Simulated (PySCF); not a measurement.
## NMR shielding calculation of C3H13NSi2

- system: C3H13NSi2, SMILES CCCN[SiH2][SiH3]
- method: GIAO PBE0/pcSseg-1 NMR shielding, non-relativistic, gas phase (PySCF 2.14.0)

The geometry comes from this level: GFN2-xTB. Figures and captions count atoms from 1; the log counts them from 0 in places.

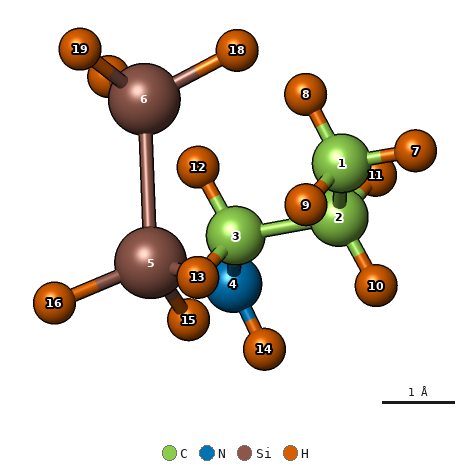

*The structure (ball-and-stick view, seen at a tilt; atoms are numbered from 1 in the order of the input).*

Bond lengths as drawn: C–C 1.52 to 1.53 Å, C–H 1.09 to 1.10 Å, C–N 1.44 Å, H–N 1.01 Å, H–Si 1.47 to 1.48 Å, N–Si 1.72 Å and Si–Si 2.30 Å.

Summary

| quantity | value |
| --- | --- |
| outcome | converged |
| total energy | −755.378085 hartree |
| HOMO | −6.62 eV |
| LUMO | −0.08 eV |
| dipole moment | 1.30 D |
| isotropic shielding, C | 134.2 to 173.6 ppm |
| isotropic shielding, N | 242.4 ppm |
| isotropic shielding, Si | 402.3 to 471.2 ppm |
| isotropic shielding, H | 26.5 to 32.0 ppm |
| hardware | 1 CPU thread, shared host |
| wall time | 26 s |
| peak memory | 1 GiB |

Input
```
{"job": {"kind": "nmr", "xc": "PBE0", "basis": "pcSseg-1"}, "charge": 0, "multiplicity": 1}
C     -2.802836    -0.731951     0.063811
C     -1.685769     0.062032    -0.600362
C     -0.623792     0.499674     0.409931
N      0.449529     1.218144    -0.230395
Si     2.109291     1.099177     0.201521
Si     2.657083    -1.136669     0.295531
H     -3.544998    -1.034187    -0.671028
H     -2.403750    -1.625806     0.538045
H     -3.297511    -0.132234     0.825136
H     -2.102189     0.948190    -1.086351
H     -1.205439    -0.544631    -1.370580
H     -0.197913    -0.383716     0.892992
H     -1.099773     1.108704     1.193800
H      0.120241     2.069778    -0.659171
H      2.766120     1.868102    -0.862340
H      2.440398     1.799298     1.464808
H      4.096082    -1.346525     0.108277
H      1.990594    -1.965062    -0.716023
H      2.324829    -1.763067     1.583208
```

The first line tells a small driver script what to run in PySCF; the rest is the geometry in Å.

Launched with:
```bash
OMP_NUM_THREADS=1 python <driver script> task.json out
```

Log
```
coarse grid: 15632 points
cycle   1  E = -755.2978586110  dE =  2.426e-01  |g| = 4.409e-01  |ddm| = 3.693e+00
cycle   2  E = -755.2715173622  dE =  2.634e-02  |g| = 5.631e-01  |ddm| = 1.008e+00
cycle   3  E = -755.3448462210  dE = -7.333e-02  |g| = 6.443e-02  |ddm| = 6.482e-01
cycle   4  E = -755.3455987168  dE = -7.525e-04  |g| = 2.817e-02  |ddm| = 8.320e-02
cycle   5  E = -755.3457824907  dE = -1.838e-04  |g| = 4.085e-03  |ddm| = 2.660e-02
cycle   6  E = -755.3457862227  dE = -3.732e-06  |g| = 9.423e-04  |ddm| = 4.646e-03
final grid: 138304 points
cycle   7  E = -755.3780690840  dE = -2.821e-05  |g| = 7.906e-03  |ddm| = 2.399e-02
cycle   8  E = -755.3780609114  dE =  8.173e-06  |g| = 9.794e-03  |ddm| = 1.664e-02
cycle   9  E = -755.3780845718  dE = -2.366e-05  |g| = 7.964e-04  |ddm| = 9.689e-03
cycle  10  E = -755.3780846959  dE = -1.241e-07  |g| = 2.456e-04  |ddm| = 9.232e-04
cycle  11  E = -755.3780847085  dE = -1.252e-08  |g| = 4.041e-05  |ddm| = 2.295e-04
cycle  12  E = -755.3780847088  dE = -3.595e-10  |g| = 1.277e-05  |ddm| = 6.033e-05
```

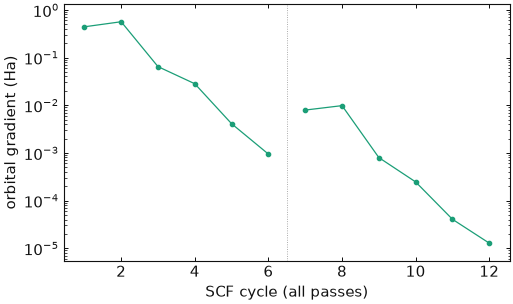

*Convergence of the self-consistent field: orbital gradient against the SCF cycle. The dotted line marks the change from a coarse to the final integration grid.*

The first 6 cycles use a coarse grid, the final grid takes over at cycle 7, and the field converges after 12 cycles in all.

```
converged SCF energy = -755.3780847088

GIAO shielding tensors (ppm)
atom      isotropic    diamagn.    paramagn.     s11        s22        s33       span
  0 C      173.570     246.298     -72.728    164.111    168.485    188.115     24.004
  1 C      152.735     248.072     -95.337    134.880    151.270    172.055     37.175
  2 C      134.216     246.963    -112.746    110.206    128.398    164.045     53.840
  3 N      242.363     324.107     -81.743    208.461    230.870    287.760     79.300
  4 Si     402.297     880.611    -478.314    339.472    384.018    483.400    143.928
  5 Si     471.230     880.814    -409.584    451.203    478.698    483.790     32.587
  6 H       30.540      27.470       3.070     25.950     27.665     38.006     12.056
  7 H       30.928      30.148       0.780     26.344     29.806     36.635     10.292
  8 H       30.858      28.928       1.931     26.640     28.916     37.019     10.379
  9 H       30.408      31.776      -1.367     25.897     30.532     34.796      8.898
 10 H       30.127      32.719      -2.592     26.338     30.203     33.840      7.502
 11 H       29.521      34.551      -5.030     24.408     31.529     32.625      8.217
 12 H       28.631      32.052      -3.420     23.243     29.124     33.526     10.283
 13 H       31.967      34.094      -2.127     22.122     31.712     42.067     19.944
 14 H       26.743      29.235      -2.491     23.236     25.102     31.892      8.656
 15 H       26.514      28.716      -2.202     22.191     24.853     32.499     10.308
 16 H       28.443      28.663      -0.220     25.202     25.648     34.479      9.277
 17 H       28.301      30.357      -2.056     24.742     27.004     33.159      8.417
 18 H       28.124      29.854      -1.730     24.899     26.387     33.085      8.186
```

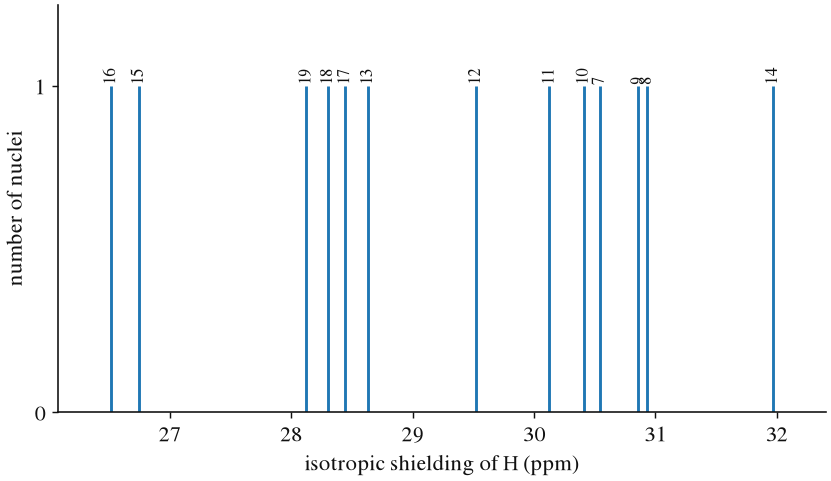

*Isotropic shieldings of the hydrogen nuclei in this fixed geometry, labelled by atom number; shielding grows to the right, so chemical shift grows to the left.*

The least shielded is H16 (26.5 ppm), the most shielded H14 (32.0 ppm).

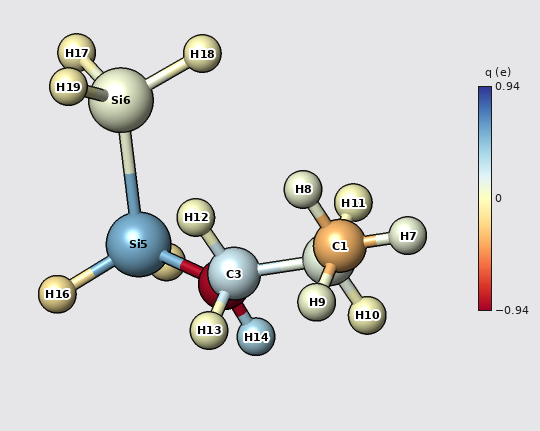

*ESP-fitted charges, as the colour of each atom (ball-and-stick view, seen at a tilt; atoms are numbered from 1 in the order of the input).*

By element: C −0.33 to +0.25, N −0.89, Si +0.08 to +0.53 and H −0.14 to +0.39 e.

Hardware: one thread of Arm Neoverse V1. The machine was shared with other jobs.
